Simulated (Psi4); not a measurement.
# C2HFN− (SMILES N#C[CH-]F) at 4 levels

Wanted: a comparison of 4 runs (revSCAN/LANL2DZ, PBE0/def2-SVP, B3LYP/6-31G*, MP2/pcseg-2) of C2HFN−. 

Program for the calculation: Psi4 1.11.

3 further runs of the same task are left out: 3 set aside as unsound or not needed.

### Step 1. The structure to begin with

C2HFN− has 5 atoms, charge -1, and is taken as a singlet. SMILES: `N#C[CH-]F`. The coordinates come from a GFN2-xTB relaxation.

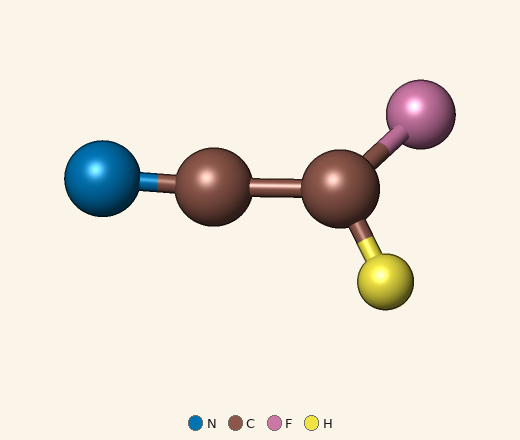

Viewed from a chosen angle; nitrogen blue, carbon brown, fluorine pink, hydrogen yellow.

### Step 2. Energy and one-electron properties at revSCAN/LANL2DZ (Cholesky decomposition, Cartesian functions) (run 1)

File calc.py:

```python
import psi4

psi4.set_memory('1600 MB')
psi4.set_num_threads(1)
psi4.set_output_file('output.dat', False)

m = psi4.geometry("""
-1 1
N     -0.653610    -1.093230     1.547250
C     -0.266930    -0.468610     0.631480
C      0.333310     0.396590    -0.232200
F     -0.551190     1.159840    -1.083500
H      1.138420     0.005420    -0.863030
""")

psi4.set_options({
    'reference': 'rks',
    'scf_type': 'cd',
    'damping_percentage': 40,
    'maxiter': 80,
})

e_tot, wfn = psi4.energy("revscan/LANL2DZ", molecule=m, return_wfn=True)
psi4.oeprop(wfn, "ESP_AT_NUCLEI", "DIPOLE", title="REVSCAN")
print(f'revscan/LANL2DZ energy: {e_tot:.10f} Eh')
```

On the command line:

```bash
$ python calc.py
```

output.dat:

```text
[...]
  Running in c1 symmetry.
[...]
  Nuclear repulsion =   90.997173876442218
[...]
  Multiplicity = 1
[...]
  Nalpha       = 15
  Nbeta        = 15
[...]
    Number of basis functions: 38
[...]
   @RKS iter   1:  -231.01675479715104   -3.91572e-01   1.58083e-02 ADIIS/DIIS
[...]
   @RKS iter  45:  -231.24872616866242   -7.26399e-07   4.29082e-07 DIIS/DAMP=40%
[...]
    Orbital Energies [Eh]
    ---------------------
    Doubly Occupied:
       1A    -24.264955     2A    -13.924169     3A     -9.864354
       4A     -9.848417     5A     -0.925278     6A     -0.668098
       7A     -0.476587     8A     -0.273377     9A     -0.234699
      10A     -0.165262    11A     -0.119127    12A     -0.108445
      13A     -0.097146    14A     -0.089231    15A      0.063190
[...]
  @RKS Final Energy:  -231.24872616866242
   => Energetics <=
    Nuclear Repulsion Energy =             90.9971738764422184
    One-Electron Energy =                -503.9611952968343758
    Two-Electron Energy =                 210.4054120995027688
    DFT Exchange-Correlation Energy =     -28.6901168477730231
    Empirical Dispersion Energy =           0.0000000000000000
    VV10 Nonlocal Energy =                  0.0000000000000000
    Total Energy =                       -231.2487261686624151
[...]
 Multipole Moments:
 ------------------------------------------------------------------------------------
     Multipole            Electronic (a.u.)      Nuclear  (a.u.)        Total (a.u.)
 ------------------------------------------------------------------------------------
 L = 1.  Multiply by 2.5417464519 to convert [e a0] to [Debye]
 Dipole X            :         -1.3627766            1.5864210            0.2236444
 Dipole Y            :          1.2832156           -1.0849946            0.1982210
 Dipole Z            :         -1.2051234            0.2093241           -0.9957993
 Magnitude           :                                                    1.0396752
[...]
```

The script printed:

```text
revscan/LANL2DZ energy: -231.2487261687 Eh
```

It took 17 s on 1 thread of Intel Xeon Platinum 8488C (Sapphire Rapids), shared host; peak memory 0.5 GiB.

### Step 3. Energy and gradient at PBE0/def2-SVP (run 2)

File calc.py:

```python
import psi4

psi4.set_memory(1600000000)
psi4.set_num_threads(1)
psi4.set_output_file('psi4.out', False)

geom = psi4.geometry("""
-1 1
N
C 1 1.174013
C 2 1.361911 1 167.91288
F 3 1.445546 2 116.05438 1 -125.51069
H 3 1.095063 2 117.54385 1 105.39276
symmetry c1
""")

psi4.set_options({
    'basis': 'def2-SVP',
    'puream': True,
    'e_convergence': 1e-09,
    'd_convergence': 1e-08,
    'scf_type': 'pk',
    'dft_radial_points': 99,
    'dft_spherical_points': 590,
})

energy_value, wavefunction = psi4.gradient("PBE0", molecule=geom, return_wfn=True)
print('gradient / Eh bohr^-1')
print(energy_value.np.round(6))
print(f'energy = {wavefunction.energy():.10f} Eh')
```

On the command line:

```bash
$ python calc.py
```

psi4.out:

```text
[...]
  Running in c1 symmetry.
[...]
  Nuclear repulsion =   90.997170162183039
[...]
  Multiplicity = 1
[...]
  Nalpha       = 15
  Nbeta        = 15
[...]
    Number of basis functions: 61
[...]
   @RKS iter   1:  -230.72327497559877   -5.05542e-01   9.89842e-03 DIIS/ADIIS
[...]
   @RKS iter  12:  -230.92530178903317   -5.28644e-12   5.25229e-09 DIIS
[...]
    Orbital Energies [Eh]
    ---------------------
    Doubly Occupied:
       1A    -24.520546     2A    -14.133172     3A    -10.040452
       4A    -10.027808     5A     -0.949371     6A     -0.671039
       7A     -0.497739     8A     -0.305257     9A     -0.268690
      10A     -0.211079    11A     -0.161422    12A     -0.141266
      13A     -0.125381    14A     -0.113011    15A      0.039343
[...]
  @RKS Final Energy:  -230.92530178903317
   => Energetics <=
    Nuclear Repulsion Energy =             90.9971701621830391
    One-Electron Energy =                -504.1477797841401980
    Two-Electron Energy =                 203.8632994704303485
    DFT Exchange-Correlation Energy =     -21.6379916375063353
    Empirical Dispersion Energy =           0.0000000000000000
    VV10 Nonlocal Energy =                  0.0000000000000000
    Total Energy =                       -230.9253017890331705
[...]
 Multipole Moments:
 ------------------------------------------------------------------------------------
     Multipole            Electronic (a.u.)      Nuclear  (a.u.)        Total (a.u.)
 ------------------------------------------------------------------------------------
 L = 1.  Multiply by 2.5417464519 to convert [e a0] to [Debye]
 Dipole X            :         -1.8701521            1.8719074            0.0017554
 Dipole Y            :          0.8049670           -0.4314976            0.3734695
 Dipole Z            :          1.1426502           -0.2180257            0.9246245
 Magnitude           :                                                    0.9972026
[...]
  -Total Gradient:
     Atom            X                  Y                   Z
    ------   -----------------  -----------------  -----------------
       1       -0.000594618829    -0.008632254659     0.027337413999
       2        0.001837549883     0.007763337254     0.003830669166
       3        0.010796257589    -0.002710015140    -0.039964749255
       4       -0.008475282200     0.004335255648     0.008905751038
       5       -0.003558286954    -0.000756624273    -0.000107410081
[...]
```

The script printed:

```text
gradient / Eh bohr^-1
[[-0.000595 -0.008632  0.027337]
 [ 0.001838  0.007763  0.003831]
 [ 0.010796 -0.00271  -0.039965]
 [-0.008475  0.004335  0.008906]
 [-0.003558 -0.000757 -0.000107]]
energy = -230.9253017890 Eh
```

It took 13 s on 1 thread of Intel Xeon Platinum 8488C (Sapphire Rapids), shared host; peak memory 0.67 GiB.

Run 3 isn't shown in full; the table further down has it.

### Step 4. A single-point energy at MP2/pcseg-2 (run 4)

File run.py:

```python
import numpy as np
from ase.calculators.psi4 import Psi4
from ase import Atoms

a = Atoms(['N', 'C', 'C', 'F', 'H'], positions=[
    [-0.653610, -1.093230, 1.547250],
    [-0.266930, -0.468610, 0.631480],
    [0.333310, 0.396590, -0.232200],
    [-0.551190, 1.159840, -1.083500],
    [1.138420, 0.005420, -0.863030],
])
calc = Psi4(atoms=a, method='mp2', basis='pcseg-2', memory='1600MB', num_threads=1, charge=-1, multiplicity=1, label='c2hfn')
calc.psi4.set_options({'puream': True, 'e_convergence': 1e-09, 'd_convergence': 1e-08, 'scf_type': 'pk', 'num_frozen_docc': 4, 'mp2_type': 'conv'})
a.calc = calc

print(f'energy: {a.get_potential_energy():.6f} eV')
```

On the command line:

```bash
$ python run.py
```

c2hfn.dat:

```text
[...]
  Running in c1 symmetry.
[...]
  Nuclear repulsion =   90.997173876442218
[...]
  Multiplicity = 1
[...]
  Nalpha       = 15
  Nbeta        = 15
[...]
    Number of basis functions: 134
[...]
   @RHF iter   1:  -230.10669564084705   -1.16421e+00   3.53533e-03 DIIS/ADIIS
[...]
   @RHF iter  15:  -230.22493940171023   -1.00897e-11   7.91563e-09 DIIS
[...]
    Orbital Energies [Eh]
    ---------------------
    Doubly Occupied:
       1A    -26.057219     2A    -15.331749     3A    -11.055792
       4A    -11.054025     5A     -1.358316     6A     -0.991087
       7A     -0.761899     8A     -0.515331     9A     -0.467438
      10A     -0.445862    11A     -0.373712    12A     -0.337974
      13A     -0.292160    14A     -0.246722    15A     -0.089525
[...]
  @RHF Final Energy:  -230.22493940171023
   => Energetics <=
    Nuclear Repulsion Energy =             90.9971738764422184
    One-Electron Energy =                -503.6866061010645126
    Two-Electron Energy =                 182.4644928229120637
    Total Energy =                       -230.2249394017102304
[...]
 Multipole Moments:
 ------------------------------------------------------------------------------------
     Multipole            Electronic (a.u.)      Nuclear  (a.u.)        Total (a.u.)
 ------------------------------------------------------------------------------------
 L = 1.  Multiply by 2.5417464519 to convert [e a0] to [Debye]
 Dipole X            :         -1.4254167            1.5864210            0.1610043
 Dipole Y            :          1.2890380           -1.0849946            0.2040435
 Dipole Z            :         -1.2101260            0.2093241           -1.0008019
 Magnitude           :                                                    1.0340022
[...]
	SCS-MP2 Total Energy (a.u.)        :  -230.95454873916418
	SOS-MP2 Total Energy (a.u.)        :  -230.88985656879953
	SCSN-MP2 Total Energy (a.u.)       :  -230.56651406123564
[...]
	SOS-PI-MP2 Total Energy (a.u.)     :  -231.00067609664774
[...]
	MP2 Total Energy (a.u.)            :  -230.97311355204531
[...]
```

The script printed:

```text
energy: -6285.098554 eV
```

Wall time 25 s (1 thread of Intel Xeon Platinum 8488C (Sapphire Rapids), shared host); peak memory 1 GiB.

### Step 5. The series

| run | level | task | integrals | energy (Eh) | HOMO energy (eV) | LUMO energy (eV) | HOMO–LUMO gap (eV) | wall time |
| --- | --- | --- | --- | --- | --- | --- | --- | --- |
| 1 | revSCAN/LANL2DZ (Cholesky decomposition, Cartesian functions) | properties | cd | -231.248726 | 1.72 | 5.11 | 3.39 | 17 s |
| 2 | PBE0/def2-SVP | gradient | pk | -230.925302 | 1.07 | 6.40 | 5.33 | 13 s |
| 3 | B3LYP/6-31G* (Cartesian functions) | energy | pk | -231.342864 | 1.61 | 6.51 | 4.90 | 12 s |
| 4 | MP2/pcseg-2 | energy | pk | -230.973114 | -2.44 | 7.33 | 9.77 | 25 s |

### Step 6. Results

| quantity | value |
| --- | --- |
| run 4: total energy | -230.97311 Eh |
| run 4: HOMO energy (Hartree–Fock orbitals) | -2.44 eV |
| run 4: LUMO energy (Hartree–Fock orbitals) | 7.33 eV |
| run 4: HOMO–LUMO gap (to an unbound level, set by the basis) | 9.77 eV |
| run 4: correlation energy (4 core orbitals frozen) | -748.2 mEh |

What this shows: Over runs 1, 2, 3 the HOMO–LUMO gap runs from 3.39 eV (revSCAN/LANL2DZ) to 5.33 eV (PBE0/def2-SVP). The two ends differ in method and basis. The empty levels of an anion lie above zero and hang on the basis. Totals of different functionals can't be ranked against each other. In runs 1, 2, 3 the HOMO lies above zero, so the outermost electron may be held by the basis alone. All runs together took 67 s, the longest 25 s.
